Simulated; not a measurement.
**Au chain started as a dimerised line: period, moment and channels by functional**

How many channels does the Au chain started as a dimerised line carry, and how sure is the answer?

Main program and level: unnamed code; DFT PBE, plane waves, PAW; relaxation of a chain's period, in the first sound run; inputs show where later runs differ.

**1. The structure**

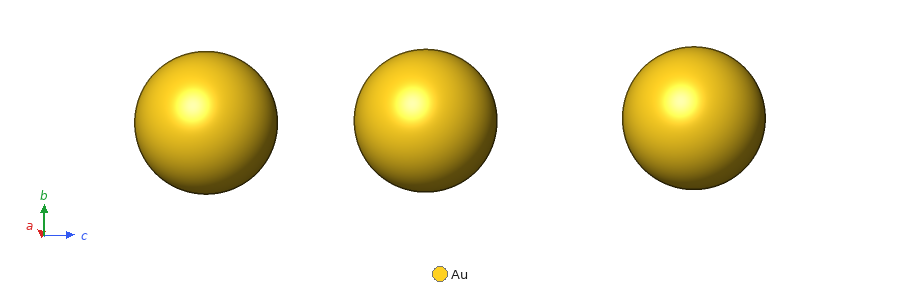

The cell as given, from the side, with the c axis across the page (gold yellow). Some periodic images of atoms are drawn too.

The cell holds 2 atoms: 2 Au. Cell: a = 7.500 Å, b = 7.500 Å, c = 5.168 Å, α = 90.0°, β = 90.0°, γ = 90.0°. Vacuum lies along a and b. The structure's axis is c.

**2. Relaxation of atoms and period, level PBE, cutoff 420 eV**

Band widths follow the bond lengths, so the chain is relaxed first. The atoms and the third cell vector are free; the box across stays fixed as vacuum. Moments are seeded so that a magnetic state can form if it lies lower. A Fermi-Dirac smearing is set since the result may be a metal. The pressure printed is a third of the stress's trace over the whole box, vacuum included; only the stress along the axis is relaxed.

File input.yaml:

```yaml
crystal:
  lattice:
    - [7.5, 0.0, 0.0]
    - [0.0, 7.5, 0.0]
    - [0.0, 0.0, 5.168]
  atoms:
    - { symbol: Au, position: [0.5, 0.5, 0.0], spin: 0.5 }
    - { symbol: Au, position: [0.5, 0.5, 0.45], spin: 0.5 }
magnetization:
  spin_polarized: true
kpoints:
  mp_grid: { grid: [1, 1, 16] }
scf:
  occupations: { method: fermi_dirac, width: 0.05 }
hamiltonian:
  xc: pbe
relax:
  cell: { fix: [a, b, alpha, beta, gamma] }
  max_steps: 60
```

The run is started by

```
$ dft run input.yaml --threads 4 --pin off --max-ram 8192MiB --backend cpu --events-out ev --progress --plain --runs-dir out
```

Numbers of over 12 decimals in the logs are rounded to 6 here.

The program printed:

```text
Engine: dft, aarch64-unknown-linux-gnu
Pseudopotentials: kind: paw
Pseudopotential: Au, paw, valence charge 19, recommended cutoff 420 eV (normal), Au.paw
Functional definition: PBE
  parameter kappa = 0.804
  parameter beta = 0.066725
  exchange = pbe_x(kappa = kappa, mu = beta*pi^2/3)
  correlation = pbe_c(beta = beta)
Crystal: 2 atoms, lattice volume = 290.700 Å³
Basis set: ecut = 420 eV, 5729 PW (Γ), exchange–correlation on 108×108×72 points (8 copies of the dense FFT grid, shifted against one another)
Bands: 24, of which v1, the nominal top of the filled ones, is band 19 counted from 1 (18 counted from 0)
Symmetry: 16 space group operations
Space group: P4/mmm (ITA 123), of the structure as read, at distance tolerance 6.6e-5 Å
Magnetic group: BNS 123.339 (UNI 999), of the structure as read, at distance tolerance 6.6e-5 Å
k-points: 9 of 16
Non-local potential: Au, projectors of the file, l = 0: 3, l = 1: 2, l = 2: 2, l = 3: 1
PAW form: soft (Blöchl's): semilocal exchange-correlation on the pseudo side does not see the compensation charge
PAW one-centre angular grid: Au, 590 points (default); XC on 64 Gauss nodes
Initial density: superposition of atomic densities (neutral atoms: chi_scale 0, normalization atom)
Starting moments: Σ|m| = 1 μB on 2 of 2 sites
Initial wavefunctions: pseudopotential atomic-orbital guess
Functional: x = pbe(κ = 0.804, μ = 0.219515), c = pbe(β = 0.066725)
SCF iter   1: F=—  HF=-26295.468103 eV  |F-HF|=—  |Δ(HF+E_count)|=         —  Δρ=1.44e-2 (↑1.44e-2 ↓8.56e-3)  dr2=1.22e0  dr2_m=1.23e-1  M=0.432 μB ∫|m|=0.456 μB  β_m=0.30  ethr=3.10e-3  ⟨swp⟩=6.1  Hψ=1958  notcnv=0
preconditioner: auto → LDOS  [metal: Δε(μ)=0.084 eV  Ē_g=6.309 eV  σ=0.050 eV  W_gap=0.40  n_scr=38 (ndim 8)  ℏωp=10.2 eV  f_vac=0.722  D(μ)=2.85/eV (n_scr^D=10)]
spin=Collinear: LDOS preconditioning applied to the charge; magnetization (m = ρ↑ − ρ↓) channel mixes plain (no charge-response kernel on spin).
SCF iter   2: F=—  HF=-26295.246803 eV  |F-HF|=—  |Δ(HF+E_count)|=   2.21e-1  Δρ=8.89e-3 (↑8.89e-3 ↓5.46e-3)  dr2=3.16e-1  dr2_m=7.49e-2  M=0.356 μB ∫|m|=0.378 μB  β_m=0.30  ethr=3.10e-3  ⟨swp⟩=2.0  Hψ=640  notcnv=0  defer=10
preconditioner: auto → Resta (q_TF=auto, 1.944 Å⁻¹)  ε∞=3.4  [insulator: Δε(μ)=0.114 eV  Ē_g=6.531 eV  σ=0.050 eV  W_gap=0.51  n_scr=38 (ndim 8)  ℏωp=10.2 eV  f_vac=0.724  D(μ)=2.94/eV (n_scr^D=10)  ε∞_Penn≈3.4  vacuum switching on, ρ_ref=3.1e-3 e/Å³]
spin=Collinear: Resta preconditioning applied to the charge; magnetization (m = ρ↑ − ρ↓) channel mixes plain (no charge-response kernel on spin).
SCF iter   3: F=—  HF=-26295.196433 eV  |F-HF|=—  |Δ(HF+E_count)|=   5.04e-2  Δρ=6.07e-3 (↑4.24e-3 ↓6.07e-3)  dr2=1.78e-2  dr2_m=6.60e-2  M=0.234 μB ∫|m|=0.242 μB  β_m=0.30  ethr=8.32e-4  ⟨swp⟩=2.2  Hψ=696  notcnv=0  defer=10
SCF iter   4: F=—  HF=-26295.208347 eV  |F-HF|=—  |Δ(HF+E_count)|=   1.19e-2  Δρ=3.93e-3 (↑3.93e-3 ↓3.06e-3)  dr2=1.12e-2  dr2_m=3.05e-2  M=0.250 μB ∫|m|=0.257 μB  β_m=0.30  ethr=4.68e-5  ⟨swp⟩=2.1  Hψ=934  notcnv=0  defer=10
SCF iter   5: F=—  HF=-26295.211409 eV  |F-HF|=—  |Δ(HF+E_count)|=   3.06e-3  Δρ=3.05e-3 (↑2.67e-3 ↓3.05e-3)  dr2=9.58e-4  dr2_m=2.16e-2  M=0.197 μB ∫|m|=0.204 μB  β_m=0.30  ethr=2.94e-5  ⟨swp⟩=2.2  Hψ=677  notcnv=0  defer=10
SCF iter   6: F=—  HF=-26295.214249 eV  |F-HF|=—  |Δ(HF+E_count)|=   2.84e-3  Δρ=2.12e-3 (↑2.10e-3 ↓2.12e-3)  dr2=2.16e-4  dr2_m=1.18e-2  M=0.186 μB ∫|m|=0.192 μB  β_m=0.30  ethr=2.52e-6  ⟨swp⟩=2.1  Hψ=695  notcnv=0  defer=10
SCF iter   7: F=—  HF=-26295.215771 eV  |F-HF|=—  |Δ(HF+E_count)|=   1.52e-3  Δρ=1.65e-3 (↑1.65e-3 ↓1.65e-3)  dr2=1.32e-5  dr2_m=7.22e-3  M=0.168 μB ∫|m|=0.174 μB  β_m=0.30  ethr=5.69e-7  ⟨swp⟩=2.0  Hψ=622  notcnv=0  defer=10
Mixer restart at iter 7: flushing history
spin-set hold released at iteration 7 (site moments contracting): the magnetisation degrees of freedom join the quasi-Newton model from the next iteration; the mixer history was flushed
SCF iter   8: F=—  HF=-26295.216546 eV  |F-HF|=—  |Δ(HF+E_count)|=   7.74e-4  Δρ=1.35e-3 (↑1.28e-3 ↓1.35e-3)  dr2=3.73e-5  dr2_m=4.59e-3  M=0.152 μB ∫|m|=0.158 μB  β_m=0.58  ethr=3.47e-8  ⟨swp⟩=2.1  Hψ=651  notcnv=0  defer=10
SCF iter   9: F=—  HF=-26295.218611 eV  |F-HF|=—  |Δ(HF+E_count)|=   2.07e-3  Δρ=4.84e-4 (↑4.84e-4 ↓2.31e-4)  dr2=3.82e-4  dr2_m=3.12e-4  M=0.086 μB ∫|m|=0.090 μB  β_m=0.57  ethr=3.47e-8  ⟨swp⟩=3.2  Hψ=947  notcnv=0  defer=10
SCF iter  10: F=—  HF=-26295.218744 eV  |F-HF|=—  |Δ(HF+E_count)|=   1.33e-4  Δρ=2.54e-4 (↑2.33e-4 ↓2.54e-4)  dr2=2.12e-6  dr2_m=1.58e-4  M=0.064 μB ∫|m|=0.067 μB  β_m=0.78  ethr=3.47e-8  ⟨swp⟩=2.7  Hψ=884  notcnv=0  defer=10
SCF iter  11: F=—  HF=-26295.218965 eV  |F-HF|=—  |Δ(HF+E_count)|=   2.20e-4  Δρ=1.15e-4 (↑1.15e-4 ↓1.00e-4)  dr2=1.44e-6  dr2_m=3.07e-5  M=0.031 μB ∫|m|=0.033 μB  β_m=0.89  ethr=5.58e-9  ⟨swp⟩=3.2  Hψ=994  notcnv=0  defer=10
SCF iter  12: F=—  HF=-26295.218948 eV  |F-HF|=—  |Δ(HF+E_count)|=   1.72e-5  Δρ=1.85e-5 (↑1.85e-5 ↓7.39e-6)  dr2=1.15e-6  dr2_m=2.34e-7  M=0.003 μB ∫|m|=0.003 μB  β_m=0.95  ethr=3.78e-9  ⟨swp⟩=3.2  Hψ=987  notcnv=0  defer=10
SCF iter  13: F=—  HF=-26295.218948 eV  |F-HF|=—  |Δ(HF+E_count)|=   4.35e-7  Δρ=3.64e-6 (↑3.64e-6 ↓2.12e-6)  dr2=3.80e-8  dr2_m=1.57e-8  M=-0.000 μB ∫|m|=0.000 μB  β_m=0.87  ethr=2.63e-10  ⟨swp⟩=3.2  Hψ=1718  notcnv=0
SCF iter  14: F=—  HF=-26295.218948 eV  |F-HF|=—  |Δ(HF+E_count)|=   1.44e-8  Δρ=1.80e-6 (↑1.80e-6 ↓4.82e-7)  dr2=9.62e-9  dr2_m=2.94e-9  M=-0.000 μB ∫|m|=0.000 μB  β_m=0.89  ethr=1.00e-10  ⟨swp⟩=4.0  Hψ=1326  notcnv=0
SCF iter  15: F=—  HF=-26295.218948 eV  |F-HF|=—  |Δ(HF+E_count)|=   3.30e-9  Δρ=5.41e-7 (↑5.41e-7 ↓5.38e-7)  dr2=7.22e-10  dr2_m=6.07e-10  M=0.000 μB ∫|m|=0.000 μB  β_m=0.95  ethr=2.53e-11  ⟨swp⟩=3.3  Hψ=1141  notcnv=0
SCF iter  16: F=—  HF=-26295.218948 eV  |F-HF|=—  |Δ(HF+E_count)|=   2.86e-9  Δρ=2.11e-7 (↑2.11e-7 ↓1.23e-7)  dr2=9.45e-11  dr2_m=5.58e-11  M=0.000 μB ∫|m|=0.000 μB  β_m=0.97  ethr=1.90e-12  ⟨swp⟩=3.0  Hψ=1046  notcnv=0
SCF iter  17: F=-26295.218948 eV  HF=-26295.218948 eV  |F-HF|=3.64e-12  |Δ(HF+E_count)|=  1.49e-10  Δρ=3.57e-8 (↑3.57e-8 ↓2.62e-8)  dr2=4.34e-12  dr2_m=1.34e-12  M=0.000 μB ∫|m|=0.000 μB  ethr=1.00e-12  ⟨swp⟩=2.4  Hψ=851  notcnv=0
[...]
iter 9 did not close the SCF: its close was put off for a magnetic moment that had not settled (scf_convergence_deferred on its scf_iter line)
SCF iter   9: F=-26295.698000 eV  HF=-26295.698000 eV  |F-HF|=1.55e-9  |Δ(HF+E_count)|=   2.90e-8  Δρ=5.50e-7 (↑5.50e-7 ↓5.18e-7)  dr2=2.93e-10  dr2_m=6.94e-10  M=-0.000 μB ∫|m|=0.000 μB  β_m=0.99  ethr=2.61e-11  ⟨swp⟩=1.3  Hψ=1302  notcnv=0
SCF iter  10: F=-26295.698000 eV  HF=-26295.698000 eV  |F-HF|=5.09e-11  |Δ(HF+E_count)|=   2.70e-9  Δρ=1.10e-7 (↑1.10e-7 ↓6.77e-8)  dr2=2.40e-11  dr2_m=1.87e-11  M=-0.000 μB ∫|m|=0.000 μB  ethr=1.00e-12  ⟨swp⟩=1.0  Hψ=1360  notcnv=0
the starting moments were not kept: the SCF closed with an absolute magnetisation of 1.3e-5 μB, where they sum to 1 μB in size (2 sites). That is at most 0.1 of that sum. Measured as dr2_m measures the in/out step, that magnetisation stands 1.3e-11 eV from none, at or under the dr2_threshold of 2.0e-7 eV: it is no larger than a step whose dr2_m would equal this threshold.
SCF 3 converged in 10 iterations: F = -26295.698000 eV  dr2 = 2.40e-11
relax step   3: F+E_penalty+E_count = -26295.69800034 eV  Δ(F+E_penalty+E_count) = -2.271e-1 eV  max|allowed force component| = 3.717e-1 eV/Å  Δτ_max = 0.0874 Å  P = -0.293 GPa  Ω = 295.087 Å³  energy of the carried Pulay correction = -1.975e-4 eV  fix = [a, b, alpha, beta, gamma]  reactions: a -0.087, b -0.087 GPa  (10 SCF iters, dr2 threshold 2.00e-7 eV, accepted)
[...]
relax step   4: F+E_penalty+E_count = -26295.71215224 eV  Δ(F+E_penalty+E_count) = -1.415e-2 eV  max|allowed force component| = 1.737e-1 eV/Å  Δτ_max = 0.0107 Å  P = -0.187 GPa  Ω = 292.752 Å³  energy of the carried Pulay correction = -9.273e-5 eV  fix = [a, b, alpha, beta, gamma]  reactions: a -0.087, b -0.087 GPa  (9 SCF iters, dr2 threshold 2.00e-7 eV, accepted)
[...]
relax step   5: F+E_penalty+E_count = -26295.71642323 eV  Δ(F+E_penalty+E_count) = -4.271e-3 eV  max|allowed force component| = 1.058e-4 eV/Å  Δτ_max = 0.0075 Å  P = -0.064 GPa  Ω = 290.556 Å³  energy of the carried Pulay correction = +6.538e-6 eV  fix = [a, b, alpha, beta, gamma]  reactions: a -0.088, b -0.088 GPa  (9 SCF iters, dr2 threshold 2.00e-7 eV, accepted)
Initial wavefunctions: pseudopotential atomic-orbital guess (no wavefunctions were taken with the density)
iter 1 solved again at ethr=5.13e-7 eV; its pass at ethr=3.10e-3 eV (dr2=1.95e-4 eV) is discarded
SCF iter   1: F=—  HF=-26295.716605 eV  |F-HF|=—  |Δ(HF+E_count)|=         —  Δρ=4.72e-7 (↑4.29e-7 ↓4.72e-7)  dr2=1.79e-9  dr2_m=1.92e-11  M=0.000 μB ∫|m|=0.000 μB  β_m=0.30  ethr=5.13e-7  ⟨swp⟩=3.2  Hψ=3112  notcnv=0
eigensolver tolerance schedule: the retry pair's looser diagonalisation over-reported the residual by 108895.50 of it (diagonalisation noise at an unbounded share of the residual, at the tolerance the schedule requests for it); recorded, not acted on — ethr = c·dr2/N_el stays at c = 1.0e-1
preconditioner: auto → LDOS  [metal: Δε(μ)=0.107 eV  Ē_g=6.706 eV  σ=0.050 eV  W_gap=0.48  n_scr=38 (ndim 8)  ℏωp=10.2 eV  f_vac=0.725  D(μ)=3.62/eV (n_scr^D=18)]
spin=Collinear: LDOS preconditioning applied to the charge; magnetization (m = ρ↑ − ρ↓) channel mixes plain (no charge-response kernel on spin).
SCF iter   2: F=—  HF=-26295.716416 eV  |F-HF|=—  |Δ(HF+E_count)|=   1.89e-4  Δρ=3.60e-7 (↑3.60e-7 ↓3.15e-7)  dr2=6.27e-10  dr2_m=1.28e-11  M=0.000 μB ∫|m|=0.000 μB  β_m=0.27  ethr=4.71e-12  ⟨swp⟩=3.9  Hψ=1072  notcnv=0
SCF iter   3: F=—  HF=-26295.716416 eV  |F-HF|=—  |Δ(HF+E_count)|=  7.28e-12  Δρ=2.70e-7 (↑2.70e-7 ↓2.32e-7)  dr2=2.74e-10  dr2_m=1.05e-11  M=0.000 μB ∫|m|=0.000 μB  β_m=0.63  ethr=1.65e-12  ⟨swp⟩=1.0  Hψ=432  notcnv=0
SCF iter   4: F=—  HF=-26295.716416 eV  |F-HF|=—  |Δ(HF+E_count)|=  1.38e-10  Δρ=1.40e-7 (↑1.04e-7 ↓1.40e-7)  dr2=1.56e-10  dr2_m=2.09e-12  M=0.000 μB ∫|m|=0.000 μB  β_m=0.63  ethr=1.00e-12  ⟨swp⟩=2.1  Hψ=633  notcnv=0
SCF iter   5: F=—  HF=-26295.716416 eV  |F-HF|=—  |Δ(HF+E_count)|=  1.82e-11  Δρ=9.83e-8 (↑7.10e-8 ↓9.83e-8)  dr2=7.37e-11  dr2_m=1.28e-12  M=0.000 μB ∫|m|=0.000 μB  β_m=0.77  ethr=1.00e-12  ⟨swp⟩=1.0  Hψ=432  notcnv=0
SCF iter   6: F=-26295.716416 eV  HF=-26295.716416 eV  |F-HF|=2.55e-11  |Δ(HF+E_count)|=  3.64e-12  Δρ=4.65e-8 (↑2.48e-8 ↓4.65e-8)  dr2=1.27e-11  dr2_m=7.05e-13  M=0.000 μB ∫|m|=0.000 μB  ethr=1.00e-12  ⟨swp⟩=4.4  Hψ=1854  notcnv=0
the starting moments were not kept: the SCF closed with an absolute magnetisation of 4.2e-6 μB, where they sum to 1 μB in size (2 sites). That is at most 0.1 of that sum. Measured as dr2_m measures the in/out step, that magnetisation stands 5.3e-12 eV from none, at or under the dr2_threshold of 2.0e-11 eV: it is no larger than a step whose dr2_m would equal this threshold.
SCF 6 converged in 6 iterations: F = -26295.716416 eV  dr2 = 1.27e-11
relax step   6: F+E_penalty+E_count = -26295.71641625 eV  Δ(F+E_penalty+E_count) = +6.978e-6 eV  max|allowed force component| = 1.138e-4 eV/Å  Δτ_max = 0.0000 Å  P = -0.064 GPa  Ω = 290.556 Å³  fix = [a, b, alpha, beta, gamma]  reactions: a -0.089, b -0.089 GPa  stress off target by 1.29e-2 GPa on what of the cell is left free  SCF on the basis re-selected at this cell (its energy is not comparable with the rows above)  (6 SCF iters)
basis re-selected at this cell: Δ(F+E_penalty+E_count) = +6.978e-6 eV, ΔP = +0.000 GPa vs the last step (what re-selecting the basis moved, of the pressure what is left beyond the Pulay correction that the steps carried, after the strain that the cell walked since its last selection, with what the two solves' SCF thresholds leave and, on support functions, any second-order correction that the steps lacked; it is no m [...]
SCF converged after 6 iterations
Magnetization: 0.0000 μB (19.0000 up, 19.0000 down)
Absolute magnetization: 0.0000 μB (∫|ρ↑−ρ↓|, with the PAW one-centre terms)
Spin contamination: 0.0000 ħ² per cell (⟨S²⟩ above its minimum at these occupations)
Per-site moments (μB) at R_I (Å): [(1.8512642651592897e-6, 1.065368), (1.851264265178393e-6, 1.065368)]
Free energy (F): -26295.716416 eV
Harris-Foulkes:  -26295.716416 eV  (|F-HF|=2.55e-11)
Internal energy: -26295.686192 eV  (E = F + TS)
E sigma→0 (E₀):  -26295.701304 eV
Entropy (-TS):   -0.030224 eV (-15.112 meV/atom)
Fermi energy:    -3.450664 eV
--- Per-component energies (eV) ---
  E_band       = -1228.594294
  E_kinetic    = 1211.779932
  E_local      = -11359.848766  (includes V_loc(G=0)·N_el)
  E_nonlocal   = 150.348259
  E_hartree    = 5020.925883
  E_xc         = -452.046332
  E_vxc        = -544.436789  (∫ρ·V_xc dr)
  E_paw        = -19416.068265  (= ΣΔE_a)
  E_vpaw       = -728.291206  (= ΣTr[D̂ρ^β])
  E_aug_tail   = 0.002888  (compensation charges beyond the density's cutoff)
  E_ewald      = -1450.779791
  E_smearing   = -0.030224  (= −TS)
  E_closure    = 0.000000  (closes the sum)
  Σ components = -26295.716416   (vs F -26295.716416, Δ=0.00e0)
--- Forces (eV/Å), atoms counted from 1 ---
  atom   1  Au     0.00000000     0.00000000    -0.00011376
  atom   2  Au     0.00000000     0.00000000     0.00011376
  max |Σ_I F_I| component: 1.36e-20 eV/Å
--- Stress (GPa, compression-positive) ---
       -0.088897       0.000000       0.000000
        0.000000      -0.088897       0.000000
        0.000000       0.000000      -0.012911
  P = ⅓ Tr σ = -0.0636 GPa (-0.636 kbar)
--- Relaxed structure (5 steps of the walk, 5 accepted, 1 SCFs on fresh bases) ---
  F+E_penalty+E_count = -26295.71641625 eV   max|allowed force component| = 1.138e-4 eV/Å   (the final SCF, on the basis selected at the relaxed cell)
  cell:  # Å, volume = 290.5559 Å³
    - [7.5, 0.0, 0.0]
    - [0.0, 7.5, 0.0]
    - [0.0, 0.0, 5.165437]
  atoms:
    - { symbol: Au, position: [0.5, 0.5, -0.024999] }
    - { symbol: Au, position: [0.5, 0.5, 0.474999] }
```

It took 15 s on 4 threads of Arm Neoverse V2, shared host; peak memory 0.57 GiB.

The steps of the relaxation:

| step | energy less that of the first step (eV) | largest force component (eV/Å) | pressure (GPa) | volume (Å³) |
| --- | --- | --- | --- | --- |
| 1 | 0.0000 | 4.3939 | 1.09 | 290.70 |
| 2 | -0.2520 | 2.9657 | 1.01 | 281.26 |
| 3 | -0.4791 | 0.3718 | -0.29 | 295.09 |
| 4 | -0.4932 | 0.1737 | -0.19 | 292.75 |
| 5 | -0.4975 | 0.0001 | -0.06 | 290.56 |
| 6* | -0.4975 | 0.0001 | -0.06 | 290.56 |

Relaxation steps marked * repeat the geometry before them on a plane-wave basis chosen anew for their cell, so energy and pressure can jump there.

Forces are held to the 16 operations that the run works with; a distortion that breaks them can't arise in this run.

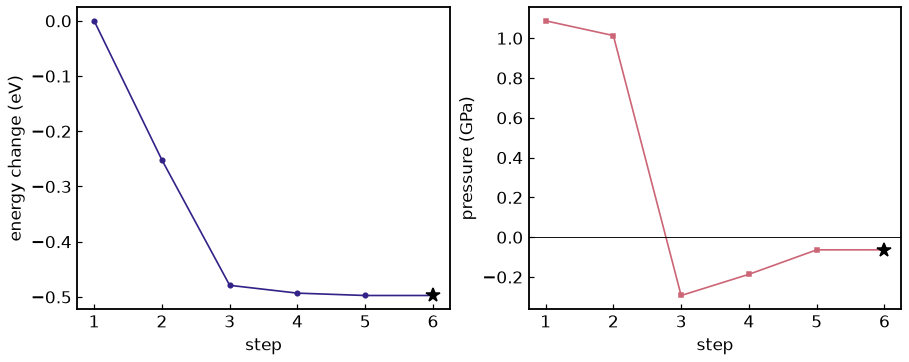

Energy and pressure along the relaxation. Stars mark steps on a basis chosen anew.

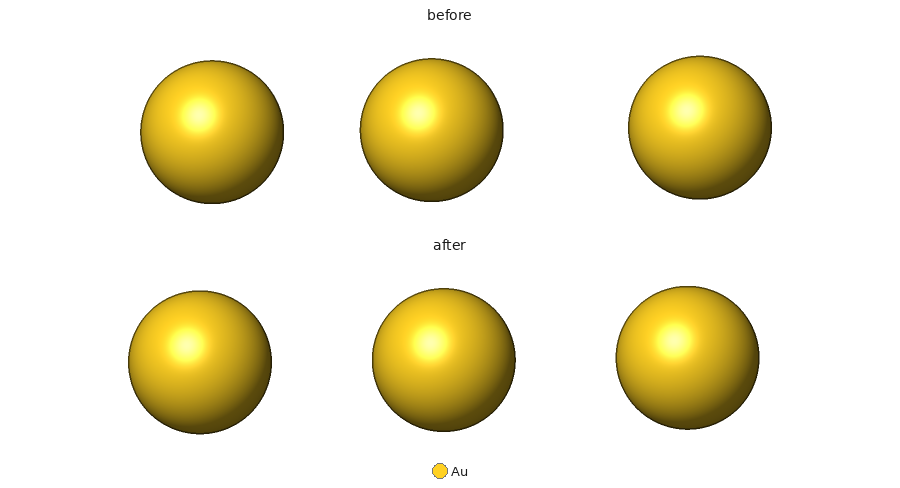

The structure before and after the relaxation, drawn at the same scale.

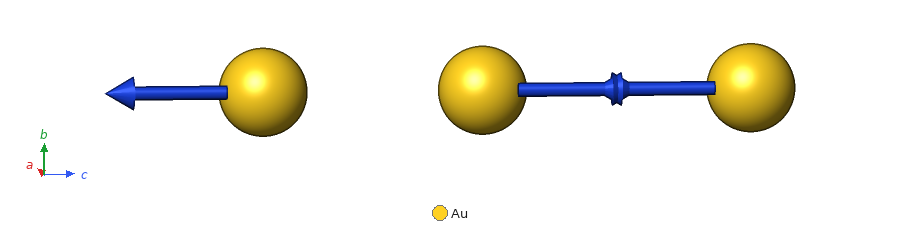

Displacements in the relaxation, exaggerated, measured against the changing cell; the longest in the cell stands for 0.13 Å. Some periodic images of atoms are drawn too.

| cell as run | before | after | change |
| --- | --- | --- | --- |
| c (Å) | 5.168 | 5.165 | -0.0 % |

The atoms that moved most (Å, along periodic axes as changes of fractional coordinates times the final cell, across vacuum about the mean position):

| atom | dx | dy | dz | length |
| --- | --- | --- | --- | --- |
| Au1 | 0.000 | 0.000 | -0.129 | 0.129 |
| Au2 | 0.000 | 0.000 | 0.129 | 0.129 |

Final coordinates:

```cif
data_structure
_symmetry_space_group_name_H-M 'P 1'
_symmetry_Int_Tables_number 1
_cell_length_a 7.5000
_cell_length_b 7.5000
_cell_length_c 5.1654
_cell_angle_alpha 90.000
_cell_angle_beta 90.000
_cell_angle_gamma 90.000
_cell_volume 290.56
loop_
_atom_site_label
_atom_site_type_symbol
_atom_site_fract_x
_atom_site_fract_y
_atom_site_fract_z
_atom_site_occupancy
Au1 Au 0.50000 0.50000 0.97500 1
Au2 Au 0.50000 0.50000 0.47500 1
```

Numbers from this step:

```yaml
energy_at_zero_smearing: -26295.7013 eV
cell_length_along_the_wire: 5.165 Å
```

The cell's length comes to 5.165 Å with no moment. The two atoms stand evenly on a line, so the true period is half of it.

[end of part 1 of 4]

[Logs are printed without paths, hosts, clocks, repeated set-up lines and the standing remarks that a program may print on its own settings, such as how far it seeks lower states.]

[Hosts, paths, dates, database ids (printed as entryN), source tags and the programs' standing remarks are cut or masked in the printed files.]
